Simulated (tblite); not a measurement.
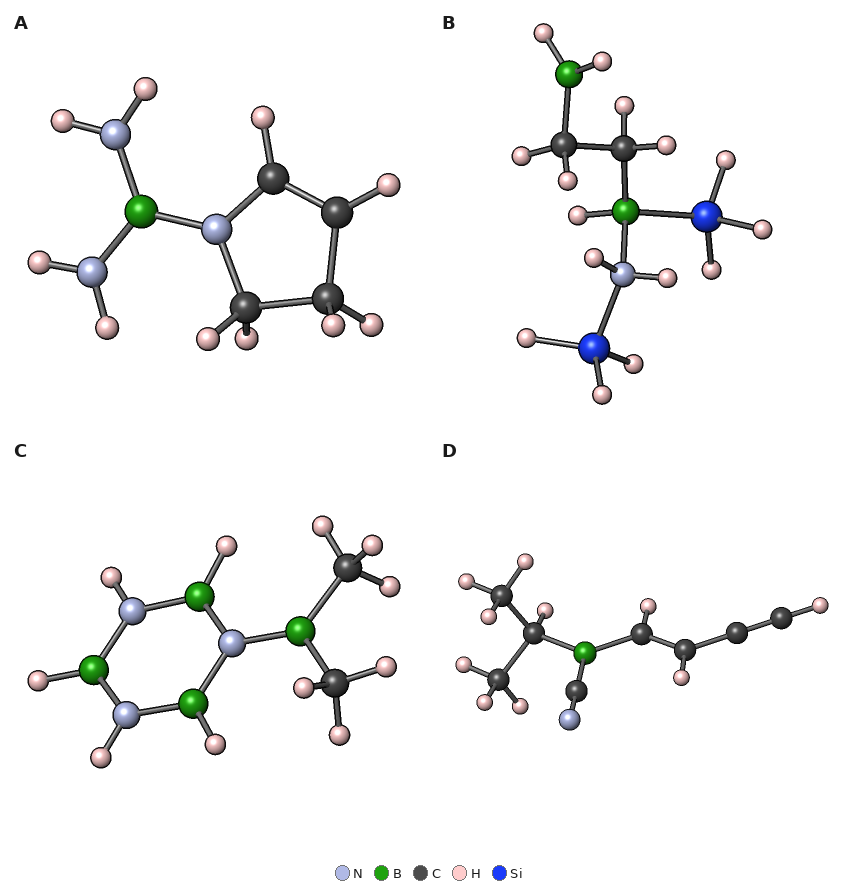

Simulated data, not a measurement (program: tblite).

```xyz
20
charge 0, multiplicity 1
C    -2.1164   -1.3000   -0.5422
B    -1.3070    0.0369   -0.2327
C    -2.2115    1.3290   -0.0446
N     0.1293    0.0312   -0.1165
B     0.8733   -1.1997   -0.2629
N     2.2816   -1.1922   -0.1409
B     3.0402   -0.0273    0.1234
N     2.2946    1.1671    0.2606
B     0.8858    1.2318    0.1494
H    -1.9530   -2.0556    0.2234
H    -3.1889   -1.1294   -0.6043
H    -1.8054   -1.7453   -1.4850
H    -2.9772    1.3760   -0.8172
H    -2.7490    1.2458    0.9005
H    -1.6939    2.2809   -0.0367
H     0.3468   -2.2228   -0.4791
H     2.7667   -2.0698   -0.2505
H     4.2098   -0.0503    0.2214
H     2.7916    2.0251    0.4445
H     0.3776    2.2793    0.2768
```

> Which picture belongs to the input above?

C. The file holds C2H11B4N3, `CB(C)N1BNBNB1`.

Timing: 4 timed runs behind this (inputs of 18 to 22 atoms) took 1.6 to 3 s of wall time each, on one thread of Intel Xeon at 2.5 GHz. The hosts were shared with other jobs, which can slow a run.
